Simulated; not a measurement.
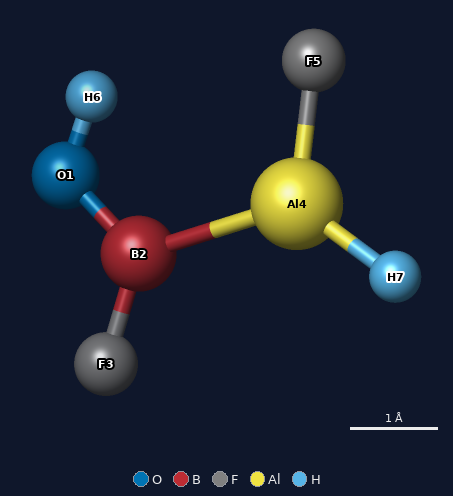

Fig. 1: The input geometry (ball-and-stick view, seen at an oblique angle; atoms are numbered from 1 in the order of the input). Sticks mark near contacts. Bond lengths as drawn: Al–B 2.15 Å, Al–F 1.66 Å, Al–H 1.58 Å, B–F 1.33 Å, B–O 1.35 Å and H–O 0.96 Å.

**Run report: AlBH2OF2, geometry relaxation**

The run: geometry relaxation of AlBH2OF2. Method and program: HF/6-31G*, RHF.

The geometry comes from this level: PBE0-D4/def2-TZVP. Figures and captions count atoms from 1; the log counts them from 0 in places.

**Input**
```yaml
basis:
  gaussian: {orbitals: "6-31G*"}
crystal:
  periodic: [false, false, false]
  atoms:
    - {symbol: O, position_ang: [0.462300, -0.166500, 1.769000]}
    - {symbol: B, position_ang: [0.511800, -0.675600, 0.519100]}
    - {symbol: F, position_ang: [1.170800, -1.824800, 0.394500]}
    - {symbol: Al, position_ang: [-0.411500, 0.301600, -1.162100]}
    - {symbol: F, position_ang: [-1.152700, 1.713100, -0.697800]}
    - {symbol: H, position_ang: [-0.019900, 0.662300, 1.825000]}
    - {symbol: H, position_ang: [-0.499600, -0.078200, -2.693300]}
hamiltonian: {xc: hf}
relax: {f_tol: 0.002}
output: {orbitals: {seedname: orbitals}}
```

Launch command:
```bash
dft run run.yaml --threads 1 --pin off --max-ram 3480MiB --events-out events.jsonl --progress --plain --runs-dir runs
```

**Log**
```
The last accepted step is kept in runs//last_step.txt (removed where the run ends without a failure and the disk answers)
Functional definition: HF
  name "HF"
  exchange = exact_x
  correlation = 0
809 factors; integrals over basis functions are off by at most 5.1e-4 eV
mean field evaluation 1: about -14735.3235 eV, gradient 4.5e1 eV
mean field evaluation 2: about -14735.3717 eV, gradient 4.5e1 eV
mean field evaluation 4: about -14739.3262 eV, gradient 2.6e0 eV
mean field evaluation 8: about -14739.3620 eV, gradient 2.3e-1 eV
mean field -14739.36213882 eV, -541.6615679031 hartree, gradient 9.6e-6 eV, S^2 0.000000; 0 other end points of the search recorded, 0 dependent functions left out
the calculation of the forces begins
reference -14739.36213882 eV, -541.6615679031 hartree; 23, 23 occupied and 60, 60 virtual orbitals, 809 factors
relax step   1: F+E_penalty+E_count = -14739.36213882 eV  Δ(F+E_penalty+E_count) = +0.000e0 eV  max|allowed force component| = 6.639e-1 eV/Å  Δτ_max = 0.0000 Å  (33 SCF iters, accepted)
these checks for a lower state are left out or cut short: starts, cluster_reference, orbital_swaps, neighbouring_geometries, increment
809 factors; integrals over basis functions are off by at most 5.1e-4 eV
mean field evaluation 16: about -14739.3727 eV, gradient 2.0e-4 eV
mean field -14739.37271769 eV, -541.6619566696 hartree, gradient 1.1e-5 eV, S^2 0.000000; 0 other end points of the search recorded, 0 dependent functions left out
the calculation of the forces begins
reference -14739.37271769 eV, -541.6619566696 hartree; 23, 23 occupied and 60, 60 virtual orbitals, 809 factors
relax step   2: F+E_penalty+E_count = -14739.37271769 eV  Δ(F+E_penalty+E_count) = -1.058e-2 eV  max|allowed force component| = 1.728e-1 eV/Å  Δτ_max = 0.0278 Å  (34 SCF iters, accepted)
these checks for a lower state are left out or cut short: starts, cluster_reference, orbital_swaps, neighbouring_geometries, increment
809 factors; integrals over basis functions are off by at most 5.1e-4 eV
mean field -14739.37519743 eV, -541.6620477981 hartree, gradient 1.1e-5 eV, S^2 0.000000; 0 other end points of the search recorded, 0 dependent functions left out
the calculation of the forces begins
reference -14739.37519743 eV, -541.6620477981 hartree; 23, 23 occupied and 60, 60 virtual orbitals, 809 factors
relax step   3: F+E_penalty+E_count = -14739.37519743 eV  Δ(F+E_penalty+E_count) = -2.480e-3 eV  max|allowed force component| = 4.837e-2 eV/Å  Δτ_max = 0.0288 Å  (34 SCF iters, accepted)
these checks for a lower state are left out or cut short: starts, cluster_reference, orbital_swaps, neighbouring_geometries, increment
809 factors; integrals over basis functions are off by at most 5.1e-4 eV
mean field evaluation 32: about -14739.3752 eV, gradient 8.3e-6 eV
mean field -14739.37517022 eV, -541.6620467983 hartree, gradient 1.1e-5 eV, S^2 0.000000; 0 other end points of the search recorded, 0 dependent functions left out
the calculation of the forces begins
reference -14739.37517022 eV, -541.6620467983 hartree; 23, 23 occupied and 60, 60 virtual orbitals, 809 factors
relax step   4: F+E_penalty+E_count = -14739.37517022 eV  Δ(F+E_penalty+E_count) = +2.721e-5 eV  max|allowed force component| = 1.109e-1 eV/Å  Δτ_max = 0.0319 Å  (32 SCF iters, rejected (line search))
these checks for a lower state are left out or cut short: starts, cluster_reference, orbital_swaps, neighbouring_geometries, increment
809 factors; integrals over basis functions are off by at most 5.1e-4 eV
mean field -14739.37576602 eV, -541.6620686934 hartree, gradient 1.9e-5 eV, S^2 0.000000; 0 other end points of the search recorded, 0 dependent functions left out
the calculation of the forces begins
reference -14739.37576602 eV, -541.6620686934 hartree; 23, 23 occupied and 60, 60 virtual orbitals, 809 factors
relax step   5: F+E_penalty+E_count = -14739.37576602 eV  Δ(F+E_penalty+E_count) = -5.686e-4 eV  max|allowed force component| = 4.252e-2 eV/Å  Δτ_max = 0.0160 Å  (25 SCF iters, accepted)
these checks for a lower state are left out or cut short: starts, cluster_reference, orbital_swaps, neighbouring_geometries, increment
809 factors; integrals over basis functions are off by at most 5.1e-4 eV
mean field -14739.37625760 eV, -541.6620867589 hartree, gradient 1.1e-5 eV, S^2 0.000000; 0 other end points of the search recorded, 0 dependent functions left out
the calculation of the forces begins
reference -14739.37625760 eV, -541.6620867589 hartree; 23, 23 occupied and 60, 60 virtual orbitals, 809 factors
relax step   6: F+E_penalty+E_count = -14739.37625760 eV  Δ(F+E_penalty+E_count) = -4.916e-4 eV  max|allowed force component| = 8.518e-3 eV/Å  Δτ_max = 0.0226 Å  (34 SCF iters, accepted)
these checks for a lower state are left out or cut short: starts, cluster_reference, orbital_swaps, neighbouring_geometries, increment
809 factors; integrals over basis functions are off by at most 5.1e-4 eV
mean field -14739.37629477 eV, -541.6620881248 hartree, gradient 1.8e-5 eV, S^2 0.000000; 0 other end points of the search recorded, 0 dependent functions left out
the calculation of the forces begins
reference -14739.37629477 eV, -541.6620881248 hartree; 23, 23 occupied and 60, 60 virtual orbitals, 809 factors
relax step   7: F+E_penalty+E_count = -14739.37629477 eV  Δ(F+E_penalty+E_count) = -3.717e-5 eV  max|allowed force component| = 3.016e-3 eV/Å  Δτ_max = 0.0072 Å  (25 SCF iters, accepted)
these checks for a lower state are left out or cut short: starts, cluster_reference, orbital_swaps, neighbouring_geometries, increment
809 factors; integrals over basis functions are off by at most 5.1e-4 eV
mean field -14739.37629808 eV, -541.6620882463 hartree, gradient 1.4e-5 eV, S^2 0.000000; 0 other end points of the search recorded, 0 dependent functions left out
the calculation of the forces begins
reference -14739.37629808 eV, -541.6620882463 hartree; 23, 23 occupied and 60, 60 virtual orbitals, 809 factors
relax step   8: F+E_penalty+E_count = -14739.37629808 eV  Δ(F+E_penalty+E_count) = -3.307e-6 eV  max|allowed force component| = 7.856e-4 eV/Å  Δτ_max = 0.0028 Å  (24 SCF iters, accepted)
809 factors; integrals over basis functions are off by at most 5.1e-4 eV
mean field evaluation 64: about -14739.3412 eV, gradient 2.6e0 eV
```

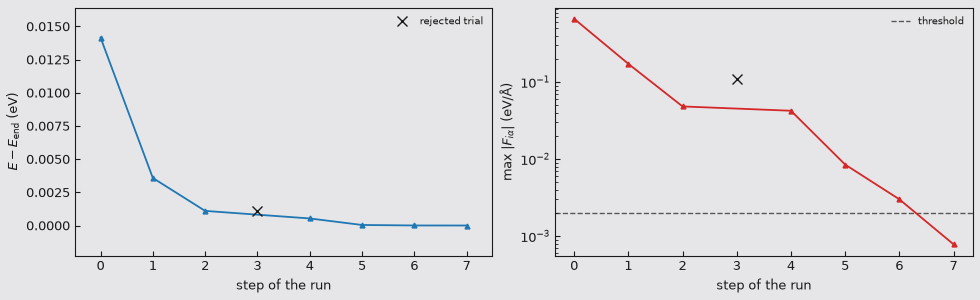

Fig. 2: Progress of the relaxation, step by step (the first geometry is step 0 here and step 1 in the log).

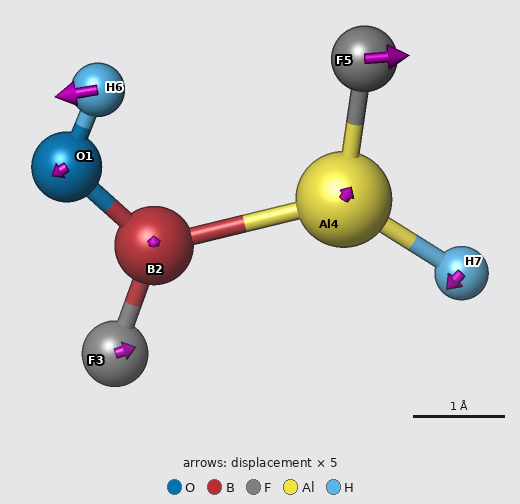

Fig. 3: The starting structure with the displacements as pink arrows, magnified 5 times (ball-and-stick view, seen at a tilt). The two geometries are laid on each other by the best rigid fit. The largest moves after the best rigid fit, 0.10 Å, are those of F5 and H6. By element the largest moves are F 0.10 Å, H 0.10 Å, O 0.04 Å, Al 0.03 Å, B 0.02 Å. Distances before and after: B2–Al4 2.153 → 2.172 Å, O1–H6 0.961 → 0.946 Å, Al4–F5 1.661 → 1.649 Å, O1–B2 1.351 → 1.344 Å. Among the angles that change: B2–Al4–H7 132.2° → 129.0°, B2–Al4–F5 111.0° → 114.1°, O1–B2–Al4 122.4° → 124.7°. Over 7 geometry steps the energy falls by 0.014 eV. Largest force component: 0.66 eV/Å at the start, 0.00079 eV/Å at the end. The line search rejected the trial step at point 3 (counted from 0) and went back. (Atoms are counted from 1 in the order of the input.)

```
mean field -14739.37629808 eV, -541.6620882463 hartree, gradient 1.4e-5 eV, S^2 0.000000; 1 other end points of the search recorded, 0 dependent functions left out
the calculation of the forces begins
reference -14739.37629808 eV, -541.6620882463 hartree; 23, 23 occupied and 60, 60 virtual orbitals, 809 factors
Total energy: -14739.37629808 eV, -541.6620882463 hartree
Atom 0 at     0.483072    -0.192655     1.790794 Å, force     0.000348    -0.000728     0.000381 eV/Å
Atom 1 at     0.501989    -0.656588     0.529658 Å, force     0.000056     0.000701     0.000569 eV/Å
Atom 2 at     1.146816    -1.800821     0.357837 Å, force     0.000030    -0.000394    -0.000158 eV/Å
Atom 3 at    -0.429606     0.331168    -1.165498 Å, force    -0.000244     0.000683    -0.000528 eV/Å
Atom 4 at    -1.191614     1.743743    -0.786095 Å, force     0.000273    -0.000786    -0.000379 eV/Å
Atom 5 at     0.020874     0.624759     1.905837 Å, force    -0.000300     0.000256    -0.000635 eV/Å
Atom 6 at    -0.470330    -0.117707    -2.678133 Å, force    -0.000164     0.000268     0.000750 eV/Å
Dipole moment:    -0.103141     0.154274    -0.055882 e Å
```

**Trajectory as extended XYZ (Å, eV, eV/Å), 8 frames, from step=1 to step=8**
```
7
Properties=species:S:1:pos:R:3:forces:R:3 step=1 energy=-14739.36214
O     0.4623   -0.1665    1.7690   -0.3851   0.5536  -0.2732
B     0.5118   -0.6756    0.5191    0.2197  -0.2512   0.3548
F     1.1708   -1.8248    0.3945   -0.1516   0.2701   0.0433
Al   -0.4115    0.3016   -1.1621   -0.2243   0.3537  -0.0822
F    -1.1527    1.7131   -0.6978    0.1272  -0.2483  -0.0925
H    -0.0199    0.6623    1.8250    0.3972  -0.6639   0.0055
H    -0.4996   -0.0782   -2.6933    0.0169  -0.0139   0.0442
7
Properties=species:S:1:pos:R:3:forces:R:3 step=2 energy=-14739.37272
O     0.4668   -0.1723    1.7739   -0.0959   0.1109  -0.1448
B     0.5120   -0.6746    0.5252    0.0836  -0.0930   0.1154
F     1.1676   -1.8206    0.3955   -0.0733   0.1203  -0.0010
Al   -0.4182    0.3131   -1.1666   -0.1002   0.1728   0.0412
F    -1.1649    1.7229   -0.7208    0.0849  -0.1607  -0.0599
H    -0.0073    0.6477    1.8387    0.0908  -0.1385   0.0442
H    -0.4950   -0.0842   -2.6915    0.0101  -0.0118   0.0048
7
Properties=species:S:1:pos:R:3:forces:R:3 step=3 energy=-14739.37520
O     0.4719   -0.1799    1.7802    0.0190  -0.0308  -0.0395
B     0.5098   -0.6666    0.5277   -0.0261  -0.0058   0.0004
F     1.1594   -1.8104    0.3814    0.0185  -0.0189  -0.0063
Al   -0.4251    0.3186   -1.1663    0.0027   0.0484   0.0243
F    -1.1712    1.7298   -0.7449    0.0047  -0.0270  -0.0192
H     0.0030    0.6369    1.8634   -0.0182   0.0468   0.0426
H    -0.4866   -0.0966   -2.6871   -0.0005  -0.0127  -0.0024
7
Properties=species:S:1:pos:R:3:forces:R:3 step=4 energy=-14739.37517 accepted=F
O     0.4822   -0.1861    1.7854   -0.0014  -0.0700   0.0223
B     0.4987   -0.6657    0.5305    0.0549   0.1109  -0.0502
F     1.1550   -1.8025    0.3658    0.0005  -0.0684  -0.0014
Al   -0.4232    0.3322   -1.1652   -0.0380  -0.0851   0.0043
F    -1.1843    1.7403   -0.7721   -0.0031   0.0408   0.0049
H     0.0115    0.6268    1.8884   -0.0282   0.0599   0.0246
H    -0.4788   -0.1131   -2.6784    0.0154   0.0119  -0.0044
7
Properties=species:S:1:pos:R:3:forces:R:3 step=5 energy=-14739.37577
O     0.4757   -0.1844    1.7844    0.0107  -0.0218  -0.0425
B     0.5069   -0.6633    0.5287   -0.0103  -0.0059   0.0082
F     1.1552   -1.8072    0.3740    0.0100  -0.0130  -0.0063
Al   -0.4264    0.3226   -1.1666   -0.0009   0.0341   0.0204
F    -1.1783    1.7340   -0.7584    0.0041  -0.0188  -0.0142
H     0.0096    0.6332    1.8774   -0.0149   0.0344   0.0330
H    -0.4814   -0.1030   -2.6851    0.0012  -0.0090   0.0013
7
Properties=species:S:1:pos:R:3:forces:R:3 step=6 energy=-14739.37626
O     0.4810   -0.1897    1.7884   -0.0004  -0.0005  -0.0007
B     0.5033   -0.6590    0.5292   -0.0060   0.0085  -0.0055
F     1.1490   -1.8032    0.3624    0.0021  -0.0025   0.0027
Al   -0.4284    0.3290   -1.1659    0.0027  -0.0018   0.0061
F    -1.1881    1.7404   -0.7774   -0.0021   0.0019  -0.0036
H     0.0175    0.6279    1.8979    0.0035  -0.0051   0.0008
H    -0.4732   -0.1134   -2.6803    0.0002  -0.0005   0.0003
7
Properties=species:S:1:pos:R:3:forces:R:3 step=7 energy=-14739.37630
O     0.4824   -0.1918    1.7901    0.0009  -0.0014   0.0003
B     0.5024   -0.6573    0.5295   -0.0019   0.0030  -0.0002
F     1.1475   -1.8016    0.3592    0.0006  -0.0009   0.0004
Al   -0.4292    0.3305   -1.1656   -0.0006   0.0009  -0.0005
F    -1.1907    1.7428   -0.7836    0.0004  -0.0010  -0.0011
H     0.0199    0.6257    1.9035    0.0004  -0.0007  -0.0003
H    -0.4712   -0.1164   -2.6788    0.0002   0.0001   0.0014
7
Properties=species:S:1:pos:R:3:forces:R:3 step=8 energy=-14739.37630
O     0.4831   -0.1927    1.7908    0.0003  -0.0007   0.0004
B     0.5020   -0.6566    0.5297    0.0001   0.0007   0.0006
F     1.1468   -1.8008    0.3578    0.0000  -0.0004  -0.0002
Al   -0.4296    0.3312   -1.1655   -0.0002   0.0007  -0.0005
F    -1.1916    1.7437   -0.7861    0.0003  -0.0008  -0.0004
H     0.0209    0.6248    1.9058   -0.0003   0.0003  -0.0006
H    -0.4703   -0.1177   -2.6781   -0.0002   0.0003   0.0008
```

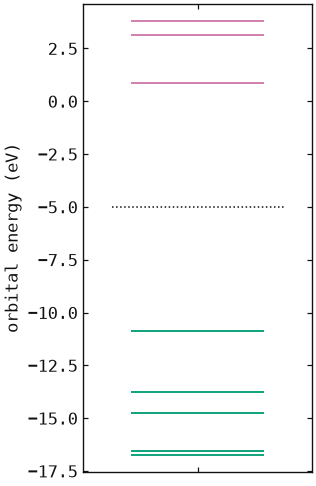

Fig. 4: Orbital energies near the frontier; the dotted line parts filled from empty levels, and levels within 0.02 eV of each other stand side by side. Highest filled −10.85 eV, lowest empty 0.87 eV, 11.72 eV apart.

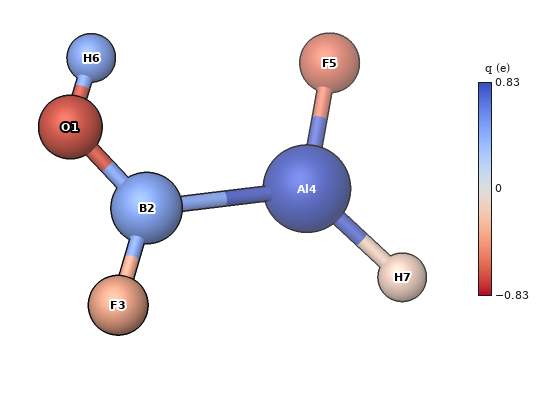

Fig. 5: Mulliken charges, as the colour of each atom (ball-and-stick view, seen at a tilt; atoms are numbered from 1 in the order of the input; Mulliken charges depend strongly on the basis). By element: O −0.66, B +0.47, F −0.58 to −0.33, Al +0.79 and H −0.16 to +0.48 e.

**Results in brief**

```tsv
quantity	value
outcome	converged
total energy	−541.662088 hartree
basis functions	83
largest force	0.001 eV/Å
SCF solution under orbital rotations	stable
HOMO	−10.85 eV
LUMO	0.87 eV
dipole moment	0.93 D
hardware	1 thread of Intel Xeon (Granite Rapids), 16 GiB of memory available, shared host
wall time	9.3 s
peak memory	0.16 GiB
```
